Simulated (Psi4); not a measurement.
Geometry relaxation of MoO₃ (part 1 of 2)

MoO₃, computed with PBE0/def2-TZVP, RKS, dispersion D4, core potentials def2 (Psi4 1.11).

The geometry comes from this level: PBE0-D4/def2-TZVP.

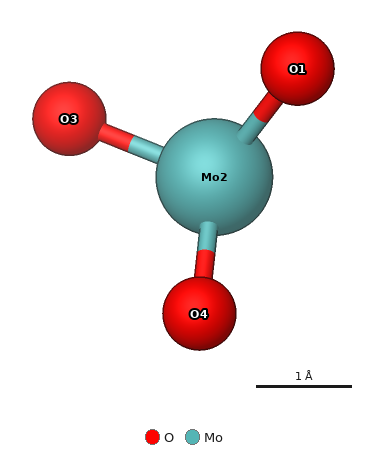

*The input geometry (ball-and-stick view, seen at a tilt; atoms are numbered from 1 in the order of the input). Sticks mark near contacts.*

Bond lengths as drawn: Mo–O 1.69 Å.

Results in brief:

| quantity | value |
| --- | --- |
| outcome | converged |
| total energy | −293.790326 hartree |
| dispersion energy | −0.002917 hartree |
| basis functions | 133 |
| HOMO | −9.07 eV |
| LUMO | −4.73 eV |
| dipole moment | 5.02 D |
| hardware | 1 thread of AMD EPYC 7571, 32 GiB of memory available, shared host |
| wall time | 39 s |
| peak memory | 0.58 GiB |

The input (moo3.in):
```
memory 1600 mb

molecule {
  0 1
  O     -1.82925489    -0.28308097     2.38577923
  Mo    -0.26097118    -0.63589284    -0.37851214
  O      2.84781727    -1.14819759     0.16780768
  O     -0.65233346     1.95322092    -2.21362518
  units bohr
}

set basis def2-TZVP
set geom_maxiter 60

e_tot, wfn = opt("pbe0-d4", return_wfn=True)
```

Launch command:
```bash
psi4 -n 1 moo3.in moo3.out
```

The program's output:
```
Psi4 1.11 release

gradient() will perform analytic gradient computation.

   => Loading Basis Set <=

    Name: DEF2-TZVP
    Role: ORBITAL
    Keyword: BASIS

    !!!  WARNING: ECP capability is in beta. Please check occupations closely.  !!!

   => PBE0-D4(BJ,EEQ)ATM: Empirical Dispersion <=

        a1 =       0.400856
        a2 =       5.029288
       alp =      16.000000
        s6 =       1.000000
        s8 =       1.200655
        s9 =       1.000000
        ga =       3.000000
        gc =       2.000000
        wf =       6.000000

         ---------------------------------------------------------
                                   SCF
                              RKS Reference
                        1 Threads,   1525 MiB Core
         ---------------------------------------------------------

  ==> Geometry <==

    Molecular point group: c1
    Full point group: C1

    Geometry (in Bohr), charge = 0, multiplicity = 1:

       Center              X                  Y                   Z               Mass
    ------------   -----------------  -----------------  -----------------  -----------------
         O           -1.694271898372     0.086436251869     2.602522620401    15.994914619570
         MO          -0.125988188372    -0.266375618131    -0.161768749599    97.905404820000
         O            2.982800261628    -0.778680368131     0.384551070401    15.994914619570
         O           -0.517350468372     2.322738141869    -1.996881789599    15.994914619570

  Running in c1 symmetry.

  Rotational constants: A =      0.23711  B =      0.23709  C =      0.13665 [cm^-1]
  Rotational constants: A =   7108.42779  B =   7107.84232  C =   4096.80052 [MHz]
  Nuclear repulsion =  141.662163929513753

  Charge       = 0
  Multiplicity = 1
  Electrons    = 38
  Nalpha       = 19
  Nbeta        = 19

  ==> Algorithm <==

  SCF Algorithm Type is DF.
  DIIS enabled.
  MOM disabled.
  Fractional occupation disabled.
  Guess Type is SAD.
  Energy threshold   = 1.00e-08
  Density threshold  = 1.00e-08
  Integral threshold = 1.00e-12

  ==> Primary Basis <==

  Basis Set: DEF2-TZVP
    Blend: DEF2-TZVP
    Number of shells: 47
    Number of basis functions: 133
    Number of Cartesian functions: 154
    Spherical Harmonics?: true
    Max angular momentum: 3

  Core potential: DEF2-TZVP
    Number of shells: 4
    Number of ECP primitives: 14
    Number of ECP core electrons: 28
    Max angular momentum: 3

  ==> DFT Potential <==

   => LibXC <=

    Version 7.1.2

   => Composite Functional: PBE0-D4BJEEQATM <=

    PBE0-d4bjeeqatm Hyb-GGA Exchange-Correlation Functional

    Deriv               =              1
    GGA                 =           TRUE
    Meta                =          FALSE

    Exchange Hybrid     =           TRUE
    MP2 Hybrid          =          FALSE

   => Exchange Functionals <=

    0.7500   Perdew, Burke & Ernzerhof

   => Exact (HF) Exchange <=

    0.2500               HF

   => Correlation Functionals <=

    1.0000   Perdew, Burke & Ernzerhof

   => LibXC Density Thresholds  <==

    XC_HYB_GGA_XC_PBEH:  1.00E-15

   => Molecular Quadrature <=

    Radial Scheme          =       TREUTLER
    Pruning Scheme         =           NONE
    Nuclear Scheme         =       TREUTLER

    Blocking Scheme        =         OCTREE
    BS radius alpha        =              1
    Pruning alpha          =              1
    Radial Points          =             75
    Spherical Points       =            302
    Total Points           =          87876
    Total Blocks           =            733
    Max Points             =            256
    Max Functions          =            129
    Weights Tolerance      =       1.00E-15

   => Loading Basis Set <=

    Name: (DEF2-TZVP AUX)
    Role: JKFIT
    Keyword: DF_BASIS_SCF

  ==> Integral Setup <==

  DFHelper Memory: AOs need 0.070 GiB; user supplied 0.871 GiB.
  SCF_SUBTYPE=INCORE selected. In-core MEM_DF algorithm will be used.
  Using in-core AOs.

  ==> MemDFJK: Density-Fitted J/K Matrices <==

    J tasked:                   Yes
    K tasked:                   Yes
    wK tasked:                   No
    Memory [MiB]:               891
    Algorithm:                 Core
    Schwarz Cutoff:           1E-12
    Mask sparsity (%):       1.9786
    Fitting Condition:        1E-10

   => Auxiliary Basis Set <=

  Basis Set: (DEF2-TZVP AUX)
    Blend: DEF2-UNIVERSAL-JKFIT
    Number of shells: 124
    Number of basis functions: 486
    Number of Cartesian functions: 663
    Spherical Harmonics?: true
    Max angular momentum: 6

  Cached 100.0% of DFT collocation blocks in 0.247 [GiB].

  Minimum eigenvalue in the overlap matrix is 2.3712111333E-03.
  Reciprocal condition number of the overlap matrix is 4.7960201453E-04.
    Using symmetric orthogonalization.

  ==> Pre-Iterations <==

  SCF Guess: Superposition of Atomic Densities via on-the-fly atomic UHF (no occupation information).

   -------------------------
    Irrep   Nso     Nmo
   -------------------------
     A        133     133
   -------------------------
    Total     133     133
   -------------------------

  ==> Iterations <==

                           Total Energy        Delta E     RMS |[F,P]|

   @DF-RKS iter SAD:  -292.89600252739166   -2.92896e+02   0.00000e+00
   @DF-RKS iter   1:  -292.55320341827934    3.42799e-01   1.32774e-02 DIIS/ADIIS
   @DF-RKS iter   2:  -280.15801720014497    1.23952e+01   4.06897e-02 DIIS/ADIIS
   @DF-RKS iter   3:  -293.47701884251808   -1.33190e+01   7.37046e-03 DIIS/ADIIS
   @DF-RKS iter   4:  -293.75373892889087   -2.76720e-01   2.36672e-03 DIIS/ADIIS
   @DF-RKS iter   5:  -293.76446228498418   -1.07234e-02   1.98192e-03 DIIS/ADIIS
   @DF-RKS iter   6:  -293.78601624956951   -2.15540e-02   8.32939e-04 DIIS/ADIIS
   @DF-RKS iter   7:  -293.79024807847952   -4.23183e-03   1.13026e-04 DIIS/ADIIS
   @DF-RKS iter   8:  -293.79027368755044   -2.56091e-05   9.47152e-05 DIIS
   @DF-RKS iter   9:  -293.79033458071075   -6.08932e-05   1.26918e-05 DIIS
   @DF-RKS iter  10:  -293.79033556286004   -9.82149e-07   5.29596e-06 DIIS
   @DF-RKS iter  11:  -293.79033577038768   -2.07528e-07   4.37303e-07 DIIS
   @DF-RKS iter  12:  -293.79033577363907   -3.25139e-09   7.47943e-08 DIIS
   @DF-RKS iter  13:  -293.79033577381102   -1.71951e-10   2.89639e-08 DIIS
   @DF-RKS iter  14:  -293.79033577382307   -1.20508e-11   9.37343e-09 DIIS
  Energy and wave function converged.

  ==> Post-Iterations <==

   Electrons on quadrature grid:
      Ntotal   =   38.0000011318 ; deviation = 1.132e-06

    Orbital Energies [Eh]
    ---------------------

    Doubly Occupied:

       1A    -19.239052     2A    -19.239034     3A    -19.239027
       4A     -2.728002     5A     -1.732936     6A     -1.732922
       7A     -1.721915     8A     -0.965005     9A     -0.948320
      10A     -0.948303    11A     -0.463055    12A     -0.463048
      13A     -0.435605    14A     -0.435585    15A     -0.432099
      16A     -0.355716    17A     -0.339861    18A     -0.339856
      19A     -0.333388

    Virtual:

      20A     -0.173706    21A     -0.088353    22A     -0.088347
      23A     -0.012275    24A      0.017181    25A      0.017186
      26A      0.046945    27A      0.046948    28A      0.048005
      29A      0.123822    30A      0.215537    31A      0.243211
      32A      0.243212    33A      0.295487    34A      0.295494
      35A      0.303357    36A      0.341454    37A      0.341457
      38A      0.489263    39A      0.489271    40A      0.496218
      41A      0.548589    42A      0.548594    43A      0.553308
      44A      0.579087    45A      0.632909    46A      0.632912
      47A      0.871280    48A      0.879001    49A      0.879008
      50A      1.055680    51A      1.089343    52A      1.096270
      53A      1.096286    54A      1.148630    55A      1.153991
      56A      1.153997    57A      1.202410    58A      1.276003
      59A      1.276012    60A      1.368795    61A      1.368799
      62A      1.374517    63A      1.462217    64A      1.479196
      65A      1.479205    66A      1.613259    67A      1.613265
      68A      1.639729    69A      1.677994    70A      1.796511
      71A      1.796582    72A      1.998791    73A      2.047056
      74A      2.047081    75A      2.058587    76A      2.086516
      77A      2.086543    78A      2.282704    79A      2.282707
      80A      2.298829    81A      2.666025    82A      2.681931
      83A      2.681938    84A      2.702266    85A      2.770847
      86A      2.770872    87A      2.980026    88A      3.067015
      89A      3.067019    90A      3.635966    91A      3.995703
      92A      3.995803    93A      5.078520    94A      5.088121
      95A      5.088131    96A      5.114904    97A      5.115118
      98A      5.115153    99A      5.116213   100A      5.116286
     101A      5.118809   102A      5.134533   103A      5.134543
     104A      5.142388   105A      5.175295   106A      5.175323
     107A      5.203674   108A      5.258505   109A      5.258540
     110A      5.344749   111A      5.367207   112A      5.367284
     113A      5.559483   114A      6.208624   115A      6.212277
     116A      6.212521   117A      6.263055   118A      6.280441
     119A      6.280482   120A      6.394543   121A      6.425136
     122A      6.425218   123A      6.475951   124A      6.601358
     125A      6.601383   126A      6.835225   127A      6.914074
     128A      6.914147   129A     24.765310   130A     43.532612
     131A     43.698005   132A     43.698042   133A     85.682700

    Final Occupation by Irrep:
              A
    DOCC [    19 ]
    NA   [    19 ]
    NB   [    19 ]

  @DF-RKS Final Energy:  -293.79033577382307

   => Energetics <=

    Nuclear Repulsion Energy =            141.6621639295137527
    One-Electron Energy =                -708.6951646296818126
    Two-Electron Energy =                 298.6118767095025532
    DFT Exchange-Correlation Energy =     -25.3662943329460475
    Empirical Dispersion Energy =          -0.0029174502115727
    VV10 Nonlocal Energy =                  0.0000000000000000
    Total Energy =                       -293.7903357738230739

Computation Completed

Properties will be evaluated at   0.000000,   0.000000,   0.000000 [a0]

Properties computed using the SCF density matrix

 Multipole Moments:

 ------------------------------------------------------------------------------------
     Multipole            Electronic (a.u.)      Nuclear  (a.u.)        Total (a.u.)
 ------------------------------------------------------------------------------------

 L = 1.  Multiply by 2.5417464519 to convert [e a0] to [Debye]
 Dipole X            :         -5.1463382            4.4055885           -0.7407497
 Dipole Y            :        -10.8806059            9.3146936           -1.5659124
 Dipole Z            :         -6.6079177            5.6567727           -0.9511450
 Magnitude           :                                                    1.9762258

 ------------------------------------------------------------------------------------

	total time  =         15 seconds =       0.25 minutes

         ------------------------------------------------------------
                                   SCF GRAD
         ------------------------------------------------------------

  ==> Geometry <==

    Molecular point group: c1
    Full point group: C1

    Geometry (in Bohr), charge = 0, multiplicity = 1:

       Center              X                  Y                   Z               Mass
    ------------   -----------------  -----------------  -----------------  -----------------
         O           -1.694271898372     0.086436251869     2.602522620401    15.994914619570
         MO          -0.125988188372    -0.266375618131    -0.161768749599    97.905404820000
         O            2.982800261628    -0.778680368131     0.384551070401    15.994914619570
         O           -0.517350468372     2.322738141869    -1.996881789599    15.994914619570

  Nuclear repulsion =  141.662163929513753

  ==> Basis Set <==

  Basis Set: DEF2-TZVP
    Blend: DEF2-TZVP
    Number of shells: 47
    Number of basis functions: 133
    Number of Cartesian functions: 154
    Spherical Harmonics?: true
    Max angular momentum: 3

  Core potential: DEF2-TZVP
    Number of shells: 4
    Number of ECP primitives: 14
    Number of ECP core electrons: 28
    Max angular momentum: 3

  ==> DFJKGrad: Density-Fitted SCF Gradients <==

    Gradient:                    1
    J tasked:                  Yes
    K tasked:                  Yes
    wK tasked:                  No
    Integrals threads:           1
    Memory [MiB]:             1144
    Schwarz Cutoff:          1E-12
    Fitting Condition:       1E-10

   => Auxiliary Basis Set <=

  Basis Set: (DEF2-TZVP AUX)
    Blend: DEF2-UNIVERSAL-JKFIT
    Number of shells: 124
    Number of basis functions: 486
    Number of Cartesian functions: 663
    Spherical Harmonics?: true
    Max angular momentum: 6

  ==> DFT Potential <==

   => LibXC <=

    Version 7.1.2

   => Composite Functional: PBE0-D4BJEEQATM <=

    PBE0-d4bjeeqatm Hyb-GGA Exchange-Correlation Functional

    Deriv               =              1
    GGA                 =           TRUE
    Meta                =          FALSE

    Exchange Hybrid     =           TRUE
    MP2 Hybrid          =          FALSE

   => Exchange Functionals <=

    0.7500   Perdew, Burke & Ernzerhof

   => Exact (HF) Exchange <=

    0.2500               HF

   => Correlation Functionals <=

    1.0000   Perdew, Burke & Ernzerhof

   => LibXC Density Thresholds  <==

    XC_HYB_GGA_XC_PBEH:  1.00E-15

   => Molecular Quadrature <=

    Radial Scheme          =       TREUTLER
    Pruning Scheme         =           NONE
    Nuclear Scheme         =       TREUTLER

    Blocking Scheme        =         OCTREE
    BS radius alpha        =              1
    Pruning alpha          =              1
    Radial Points          =             75
    Spherical Points       =            302
    Total Points           =          87876
    Total Blocks           =            733
    Max Points             =            256
    Max Functions          =            129
    Weights Tolerance      =       1.00E-15

  -Total Gradient:
     Atom            X                  Y                   Z
    ------   -----------------  -----------------  -----------------
       1        0.000185569283     0.000206848394     0.000072374907
       2       -0.000022563951     0.000062614870    -0.000042885867
       3       -0.000003553466    -0.000245529561     0.000152984809
       4       -0.000070972808    -0.000142700901     0.000115281763

	total time  =          7 seconds =       0.12 minutes

    			-----------------------------------------

    			 OPTKING 3.0: for geometry optimizations

    			        with contributions from

    			-----------------------------------------

	                            ===> Fragment 1 <==

	 Z (Atomic Numbers)          Masses                          Geom
	       8.000000            15.994915         -1.69427190  0.08643625  2.60252262
	      42.000000            97.905405         -0.12598819 -0.26637562 -0.16176875
	       8.000000            15.994915          2.98280026 -0.77868037  0.38455107
	       8.000000            15.994915         -0.51735047  2.32273814 -1.99688179

	 - Coordinate -           - BOHR/RAD -       - ANG/DEG -
	 R(1,2)           =         3.197702           1.692151
	 R(2,3)           =         3.197732           1.692167
	 R(2,4)           =         3.197548           1.692070
	 B(1,2,3)         =         1.924939         110.290855
	 B(1,2,4)         =         1.924911         110.289248
	 B(3,2,4)         =         1.924916         110.289568
	 O(1,2,3,4)       =         0.918804          52.643565
	 O(3,2,1,4)       =        -0.918801         -52.643411
	 O(4,2,1,3)       =         0.918814          52.644189

	        --- Internal Coordinate Step in ANG or DEG, aJ/ANG or AJ/DEG ---
	-------------------------------------------------------------------------------
	           Coordinate      Previous         Force          Change          New
	           ----------      --------        ------          ------        ------
	               R(1,2)       1.69215        0.00089        0.00016       1.69231
	               R(2,3)       1.69217       -0.00049       -0.00009       1.69208
	               R(2,4)       1.69207        0.00072        0.00013       1.69220
	             B(1,2,3)     110.29086        0.00001        0.04536     110.33622
	             B(1,2,4)     110.28925        0.00001        0.04296     110.33220
	             B(3,2,4)     110.28957       -0.00002       -0.06977     110.21980
	           O(1,2,3,4)      52.64357       -0.00001       -0.05291      52.59066
	           O(3,2,1,4)     -52.64341       -0.00000       -0.00160     -52.64501
	           O(4,2,1,3)      52.64419        0.00000        0.00277      52.64696
	-------------------------------------------------------------------------------

	                                 ==> Convergence Check <==

	Measures of convergence in internal coordinates in au.

	Criteria marked as inactive (o), active & met (*), and active & unmet ( ).
```
